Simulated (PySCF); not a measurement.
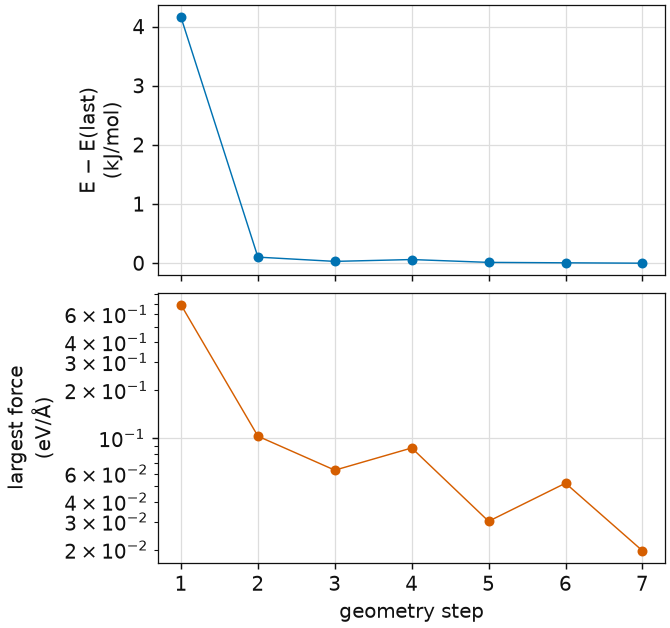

History of a geometry optimisation.

The run: C$_{4}$H$_{9}$NO$_{2}$ (SMILES CCCC[N+](=O)[O-]), by PBE0-D3(BJ)/def2-SVP, geometry optimisation (PySCF 2.14.0, density fitting).

How did the optimisation end?

Answer. The optimisation met its thresholds at geometry 7, counting the start as the first. The energy fell by about 4.2 kJ/mol from the first step to the last. The largest force goes from about 0.69 eV/Å at the start to 0.02 eV/Å at the end.

By which step was nine tenths of the energy gained?

Answer. By step 2 of 7.

Time and hardware: the PBE0-D3(BJ)/def2-SVP geometry optimisation behind this (16 atoms in its input) took 57 s of wall time on one thread of Intel Xeon 6975P-C, with a peak memory of 0.63 GiB. The host was shared, so the time is rough.
